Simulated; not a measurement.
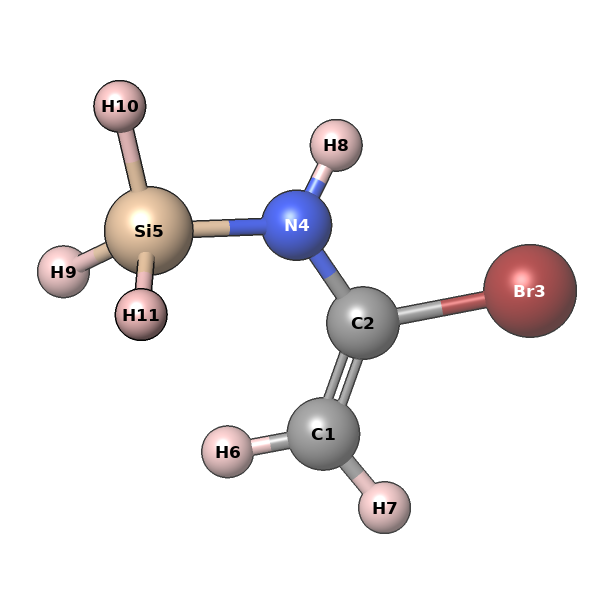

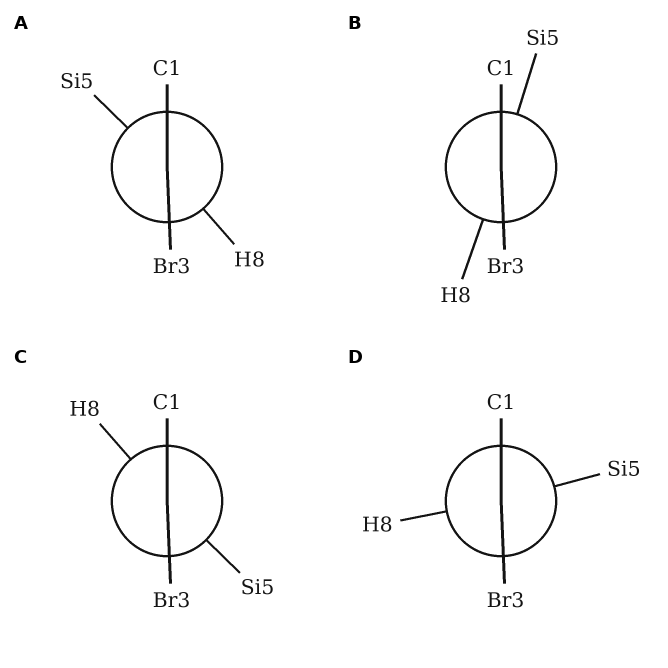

Depth is shown by fading: the farther an atom, the more it takes the colour of the background. Bonds that would overlap in a projection are set slightly apart. The geometry was computed by an optimisation with PBE-D4/def2-SVP. No frequency run is at hand to confirm it as a minimum.

### Which Newman projection shows the view along C2–N4, with C2 in front?

B. The torsion angle Br3–C2–N4–Si5 is −163°, antiperiplanar (anti).

The run behind this (11 atoms in its input) needed 27 s of wall time on 4 threads of Arm Neoverse V1. The host was shared, so the time is rough. The program was a development build.
